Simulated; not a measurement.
## Run report: C$_{4}$H$_{11}$N, frequency calculation

The run: frequency calculation of C$_{4}$H$_{11}$N, SMILES CC(C)CN. Method and program: HF/STO-3G, RHF.

The geometry was optimised with HF/STO-3G. Figures and captions count atoms from 1; the log counts them from 0 in places.

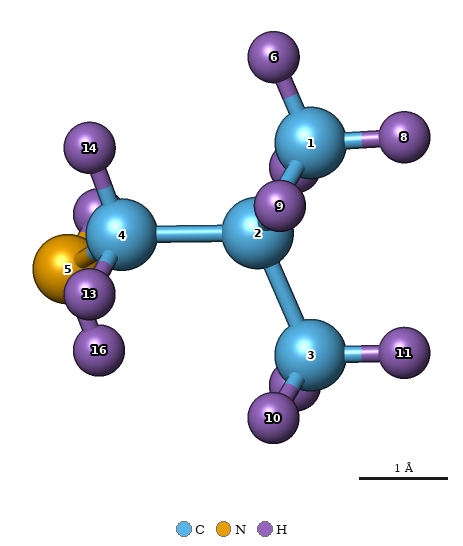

**Figure 1.** The structure (ball-and-stick view, seen at a tilt; atoms are numbered from 1 in the order of the input).

**The input**
```yaml
basis:
  gaussian:
    orbitals: STO-3G
crystal:
  periodic: [false, false, false]
  atoms:
    - {symbol: C, position_ang: [0.539964, 0.677077, -1.320467]}
    - {symbol: C, position_ang: [0.412629, -0.448701, -0.269055]}
    - {symbol: C, position_ang: [-0.925753, -1.205254, -0.428492]}
    - {symbol: C, position_ang: [0.619168, 0.079238, 1.184441]}
    - {symbol: "N", position_ang: [-0.357084, 1.077967, 1.688815]}
    - {symbol: H, position_ang: [1.484061, 1.201924, -1.208940]}
    - {symbol: H, position_ang: [-0.265345, 1.398913, -1.224762]}
    - {symbol: H, position_ang: [0.498104, 0.262666, -2.323003]}
    - {symbol: H, position_ang: [1.218236, -1.161161, -0.448775]}
    - {symbol: H, position_ang: [-1.008529, -1.998949, 0.307999]}
    - {symbol: H, position_ang: [-0.991414, -1.650450, -1.416447]}
    - {symbol: H, position_ang: [-1.773084, -0.537354, -0.307375]}
    - {symbol: H, position_ang: [0.600468, -0.771633, 1.866963]}
    - {symbol: H, position_ang: [1.611515, 0.527491, 1.251421]}
    - {symbol: H, position_ang: [-0.361200, 1.878459, 1.037408]}
    - {symbol: H, position_ang: [-1.301726, 0.669778, 1.610270]}
hamiltonian:
  xc: hf
phonons:
  temperatures: {t_min: 298.15, t_max: 298.15, t_step: 1}
```

Hardware: 1 thread of Arm Neoverse V2, 24 GiB of memory available, shared host.

Launched with:
```bash
dft run molecule.yaml --threads 1 --pin off --max-ram 3480MiB --events-out events.jsonl --progress --plain --runs-dir runs
```

**The program's output**
```
Functional definition: HF
  name "HF"
  exchange = exact_x
  correlation = 0
553 factors; integrals over basis functions are off by at most 1.4e-5 eV
mean field evaluation 1: about -5706.8081 eV, gradient 1.8e1 eV
mean field evaluation 2: about -5707.0827 eV, gradient 1.8e1 eV
mean field evaluation 4: about -5708.2425 eV, gradient 1.2e0 eV
mean field evaluation 8: about -5708.2488 eV, gradient 2.3e-5 eV
mean field -5708.24878622 eV, -209.7742737036 hartree, gradient 4.1e-5 eV, S^2 0.000000; 0 other end points of the search recorded, 0 dependent functions left out
the calculation of the forces begins
reference -5708.24878622 eV, -209.7742737036 hartree; 21, 21 occupied and 15, 15 virtual orbitals, 553 factors
these checks for a lower state are left out or cut short: stability, starts, cluster_reference, orbital_swaps, neighbouring_geometries, increment
553 factors; integrals over basis functions are off by at most 1.4e-5 eV
mean field evaluation 16: about -5708.2485 eV, gradient 9.4e-7 eV
mean field -5708.24852477 eV, -209.7742640953 hartree, gradient 9.4e-7 eV, S^2 0.000000; 0 other end points of the search recorded, 0 dependent functions left out
[... from here on the field's lines of each further geometry are left out, up to the last ...]
the calculation of the forces begins
reference -5708.24877388 eV, -209.7742732501 hartree; 21, 21 occupied and 15, 15 virtual orbitals, 553 factors
these checks for a lower state are left out or cut short: stability, starts, cluster_reference, orbital_swaps, neighbouring_geometries, increment
553 factors; integrals over basis functions are off by at most 1.4e-5 eV
mean field -5708.24877469 eV, -209.7742732798 hartree, gradient 9.4e-7 eV, S^2 0.000000; 0 other end points of the search recorded, 0 dependent functions left out
the calculation of the forces begins
reference -5708.24877469 eV, -209.7742732798 hartree; 21, 21 occupied and 15, 15 virtual orbitals, 553 factors
Total energy: -5708.24878622 eV, -209.7742737036 hartree
Atom 0 at     0.539964     0.677077    -1.320467 Å, force     0.000586     0.000372     0.000337 eV/Å
Atom 1 at     0.412629    -0.448701    -0.269055 Å, force    -0.000464     0.000102    -0.000369 eV/Å
Atom 2 at    -0.925753    -1.205254    -0.428492 Å, force     0.000026    -0.000313     0.000629 eV/Å
Atom 3 at     0.619168     0.079238     1.184441 Å, force    -0.000524     0.000582     0.000286 eV/Å
Atom 4 at    -0.357084     1.077967     1.688815 Å, force     0.001846    -0.001127     0.000682 eV/Å
Atom 5 at     1.484061     1.201924    -1.208940 Å, force    -0.000105     0.000172     0.000280 eV/Å
Atom 6 at    -0.265345     1.398913    -1.224762 Å, force     0.000015    -0.000208     0.000165 eV/Å
Atom 7 at     0.498104     0.262666    -2.323003 Å, force    -0.000077    -0.000051    -0.000949 eV/Å
Atom 8 at     1.218236    -1.161161    -0.448775 Å, force     0.000200    -0.000116     0.000068 eV/Å
Atom 9 at    -1.008529    -1.998949     0.307999 Å, force    -0.000047     0.000208     0.000243 eV/Å
Atom 10 at    -0.991414    -1.650450    -1.416447 Å, force    -0.000350    -0.000449    -0.000780 eV/Å
Atom 11 at    -1.773084    -0.537354    -0.307375 Å, force     0.000244     0.000047     0.000052 eV/Å
Atom 12 at     0.600468    -0.771633     1.866963 Å, force     0.000114     0.000540    -0.000147 eV/Å
Atom 13 at     1.611515     0.527491     1.251421 Å, force    -0.000501    -0.000242     0.000257 eV/Å
Atom 14 at    -0.361200     1.878459     1.037408 Å, force    -0.000172     0.000634    -0.000576 eV/Å
Atom 15 at    -1.301726     0.669778     1.610270 Å, force    -0.000790    -0.000151    -0.000178 eV/Å
Dipole moment:    -0.063262    -0.103398    -0.322003 e Å
Vibrations: 94.41 229.58 254.31 300.50 313.38 414.93 417.10 645.76 902.05 999.31 1089.05 1113.57 1156.31 1171.57 1235.43 1276.71 1365.35 1433.02 1451.58 1625.97 1633.28 1657.93 1662.08 1742.29 1750.40 1808.20 1833.55 1842.24 1844.15 1848.46 2024.52 3567.22 3567.52 3596.90 3639.63 3712.95 3748.43 3749.91 3750.70 3752.37 3911.27 4099.23 cm⁻¹, zero-point energy 4.849836 eV
```

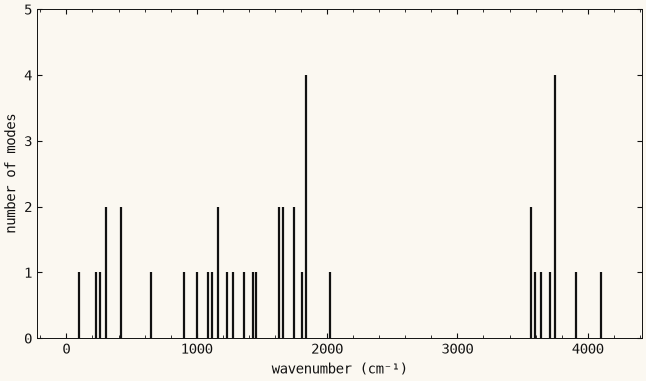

**Figure 2.** Harmonic vibrational wavenumbers from the force constants; neighbouring modes closer than 18 cm⁻¹ are counted in one stick. 42 modes from 94 to 4099 cm⁻¹, none imaginary.

**Key numbers**

| quantity | value |
| --- | --- |
| outcome | converged |
| total energy | −209.774274 hartree |
| basis functions | 36 |
| largest force | 0.002 eV/Å |
| zero-point energy | 0.178228 hartree |
| dipole moment | 1.65 D |
| wavenumbers, lowest and highest | 94 and 4099 cm⁻¹ |
| wall time | 70 s |
| peak memory | 0.083 GiB |
